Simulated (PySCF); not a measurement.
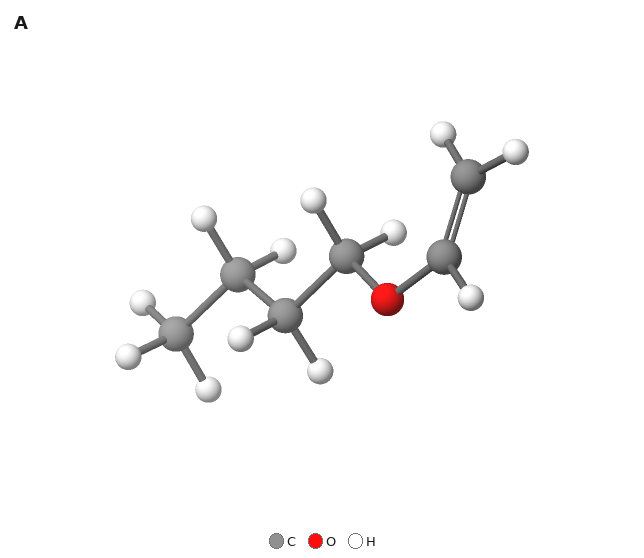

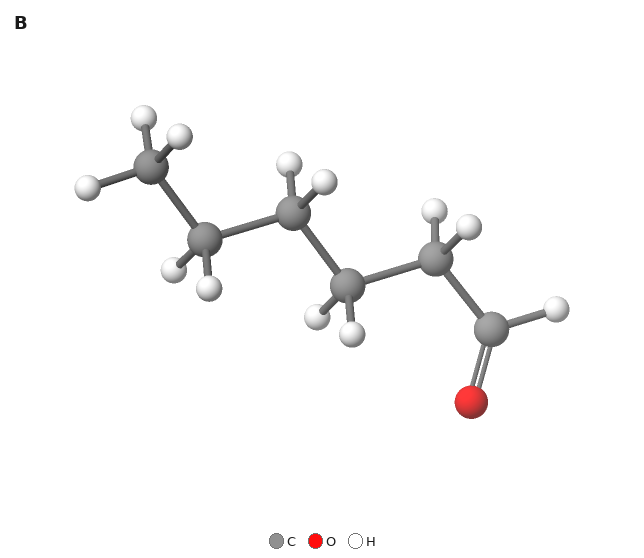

2 stationary structures of one formula. Geometries: PBE0-D3(BJ)/def2-SVP. Electronic energies: PBE0-D3(BJ)/def2-SVP (PySCF 2.14.0), without zero-point energy. No frequency run is at hand to confirm each as a minimum. Each is one conformer, not always the lowest.

Are they conformers, stereoisomers or constitutional isomers?

Answer. They are constitutional isomers of C6H12O: A `C=COCCCC`, B `CCCCCC=O`.

Which is lowest in energy, and by how much?

Answer. B is lowest; A lies 17.3 kcal/mol above it.

Run times: of two timed runs behind this (PBE0-D3(BJ)/def2-SVP geometry optimisation; inputs of 19 atoms), the shorter took 35 s of wall time and the longer 45 s, on one thread (processor not recorded).
